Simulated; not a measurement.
# Calculations on TiSiH4OF4

**1. Relaxation**

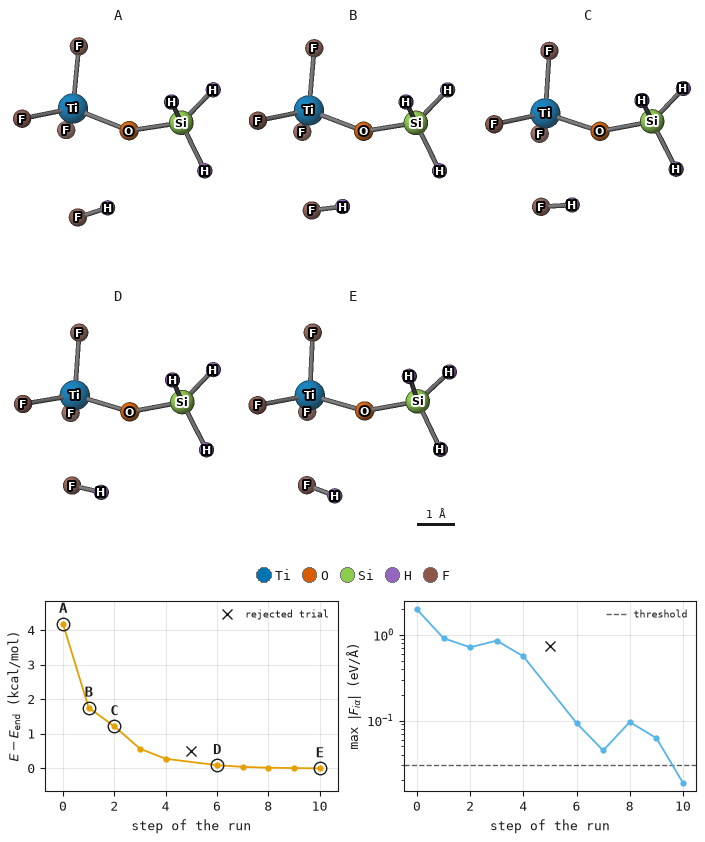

Frames of a relaxation of TiSiH4OF4, marked on the history of the run. The picture is a ball-and-stick view, seen from a free direction.

The run was meant to prepare an end point of a later path (reaction) calculation, from a guessed geometry; whether the relaxed structure still is that end point isn't judged here.

All numbers below come from RHF/def2-SVP.

The input:
```yaml
crystal:
  periodic: [false, false, false]
  atoms:
    - { symbol: Ti, position_ang: [-0.145862, 0.058658, -0.020066] }
    - { symbol: O, position_ang: [-0.499831, -0.385202, 1.743223] }
    - { symbol: Si, position_ang: [-1.400271, -0.311414, 3.139279] }
    - { symbol: H, position_ang: [-2.726909, -0.917482, 2.903702] }
    - { symbol: H, position_ang: [-0.683008, -1.074156, 4.18317] }
    - { symbol: H, position_ang: [-1.556505, 1.09498, 3.562091] }
    - { symbol: F, position_ang: [1.443833, 0.676598, -0.242726] }
    - { symbol: F, position_ang: [-1.227279, 1.332905, -0.426336] }
    - { symbol: F, position_ang: [-0.491725, -1.233178, -1.101487] }
    - { symbol: F, position_ang: [1.607444, -2.132083, 1.10639] }
    - { symbol: H, position_ang: [1.119412, -1.885126, 1.834759] }
basis:
  gaussian: { orbitals: def2-SVP }
hamiltonian:
  xc: hf
relax:
  f_tol: 0.03
  max_steps: 50
```

Launched with:
```bash
dft run input.yaml --threads 4 --pin off --max-ram 5120MiB --backend cpu --events-out ev --progress --plain --runs-dir out
```

Q: Describe the path.

A: The energy falls by 4.18 kcal/mol in 9 accepted moves (10 points after the start). The largest force component goes from 2 to 0.019 eV/Å. The line search rejected the trial step at point 5 of the run, counted from 0. The largest move after the best rigid fit is that of F10, 0.44 Å. Largest moves by element: F 0.44 Å, H 0.30 Å, Ti 0.18 Å, Si 0.07 Å, O 0.07 Å. Near-neighbour distances that change, for instance: Ti1–F10 3.024 → 2.478 Å, Ti1–O2 1.852 → 1.770 Å, Ti1–H11 2.970 → 2.896 Å, Ti1–F7 1.720 → 1.735 Å. Among the angles between lasting bonds that change: F7–Ti1–F9 112.0° → 116.4°, Ti1–O2–Si3 153.1° → 156.9°, F7–Ti1–F8 106.5° → 102.8°. Cost: 24 s on 4 threads of Arm Neoverse V2, on a shared host, peak memory 0.3 GiB. From step 0 to 1: F10 moves most (0.20 Å), energy −2.43 kcal/mol. From step 1 to 2: F10 moves most (0.19 Å), energy −0.54 kcal/mol. From step 2 to 6: H11 moves most (0.18 Å), energy −1.13 kcal/mol. From step 6 to 10: H atoms move most (0.11 Å), energy −0.09 kcal/mol.

| step | E − E(0), kcal/mol | largest force component, eV/Å | note |
| --- | --- | --- | --- |
| 0 | 0.00 | 1.9823 |  |
| 1 | -2.43 | 0.9135 |  |
| 2 | -2.97 | 0.7158 |  |
| 3 | -3.62 | 0.8569 |  |
| 4 | -3.91 | 0.5609 |  |
| 5 | -3.68 | 0.7331 | rejected |
| 6 | -4.09 | 0.0934 |  |
| 7 | -4.14 | 0.0447 |  |
| 8 | -4.17 | 0.0960 |  |
| 9 | -4.18 | 0.0624 |  |
| 10 | -4.18 | 0.0187 |  |

Limits of the set-up: the start holds two separate molecules, 2.2 Å apart at their closest, whose relative position is a soft coordinate and is computed without a dispersion correction; Hartree-Fock leaves out electron correlation.

**2. Relaxation**

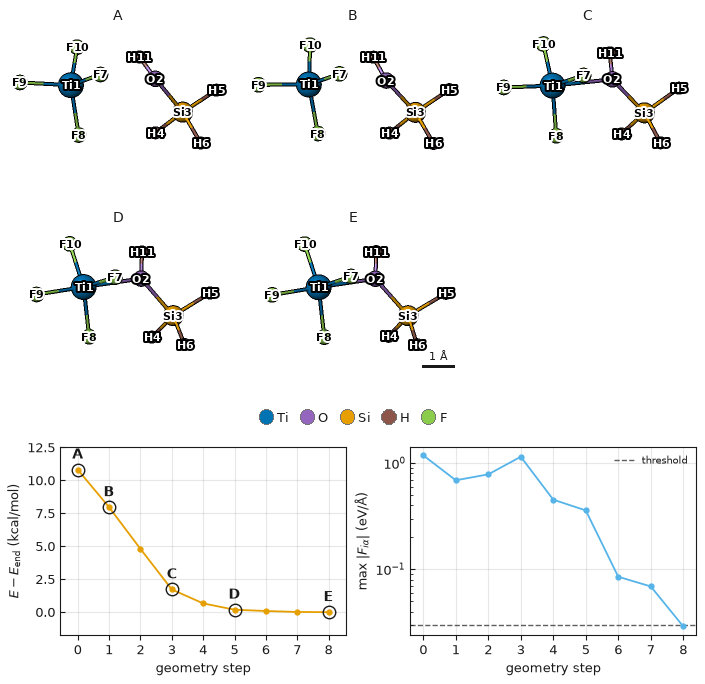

Frames of a relaxation of TiSiH4OF4, marked on the history of the run. The picture is a ball-and-stick view, seen from a free direction.

The run was meant to prepare an end point of a later path (reaction) calculation, from a guessed geometry; whether the relaxed structure still is that end point isn't judged here.

Level of theory: RHF/def2-SVP. Settings: no spin polarisation; force threshold 0.03 eV/Å; at most 50 steps.

Question: What happens along the run?

Answer: Over 8 geometry steps the energy falls by 10.8 kcal/mol. Largest force component: 1.2 eV/Å at the start, 0.029 eV/Å at the end. The largest move after the best rigid fit is that of H6, 0.71 Å. Largest moves by element: H 0.71 Å, F 0.65 Å, Ti 0.51 Å, O 0.50 Å, Si 0.38 Å. Among the contacts that change: Ti1–O2 3.108 → 2.248 Å, Ti1–Si3 4.421 → 3.571 Å, Ti1–H11 3.062 → 2.735 Å, O2–Si3 1.666 → 1.705 Å. New bonds form, among them: Ti1–O2 (3.11 → 2.25 Å). Among the angles between lasting bonds that change: F8–Ti1–F10 112.5° → 122.5°, F8–Ti1–F9 106.4° → 98.5°, F7–Ti1–F9 106.6° → 100.6°. Among other motions, torsion angles change about O2–Si3 by about 35°. From step 0 to 1: F8 moves most (0.20 Å), energy −2.86 kcal/mol. From step 1 to 3: Ti and F atoms move most (0.35 Å), energy −6.24 kcal/mol. From step 3 to 5: H6 moves most (0.22 Å), energy −1.54 kcal/mol. From step 5 to 8: H6 moves most (0.08 Å), energy −0.19 kcal/mol.

Limits of the set-up: Hartree-Fock leaves out electron correlation.

**3. Path**

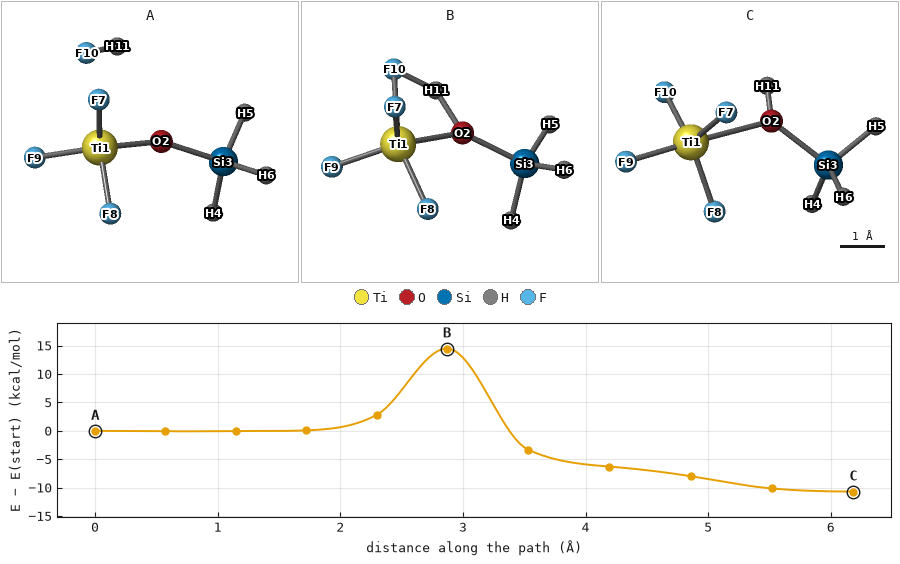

A nudged-elastic-band calculation for TiSiH4OF4, made up at the start of TiSiH₃OF₃ and HF. Images are numbered from 0 (start) to 10 (end). Frames A to C are images 0, 5, 10. A ball-and-stick model, seen at a tilt.

These are results of RHF/def2-SVP, not measurements. Run with 9 movable images; climbing image; force threshold 0.03 eV/Å; iteration limit 60; starting path through a guess of the saddle point.

Q: What happens along the path, and what is the barrier?

A: Breaking: F10–H11 (0.91 → 1.14 at the top → 2.42 Å). Forming: O2–H11 (2.50 → 1.18 at the top → 0.95 Å), Ti1–F10 (2.48 → 2.05 at the top → 1.75 Å). The energy climbs by 14.5 kcal/mol to image 5 and then falls by 25.2 kcal/mol, so the end point sits at −10.7 kcal/mol. The band converged in 51 iterations. The largest component of the band force went from 25 to 0.019 eV/Å. The climbing image converged on the top of the path. Its vibrational analysis gives one imaginary mode (1311i cm⁻¹), as a transition state must have.

Limits of the set-up: Hartree-Fock leaves out electron correlation.

The run took 13 min on 4 threads of Arm Neoverse V2, on a shared host, peak memory 0.32 GiB.
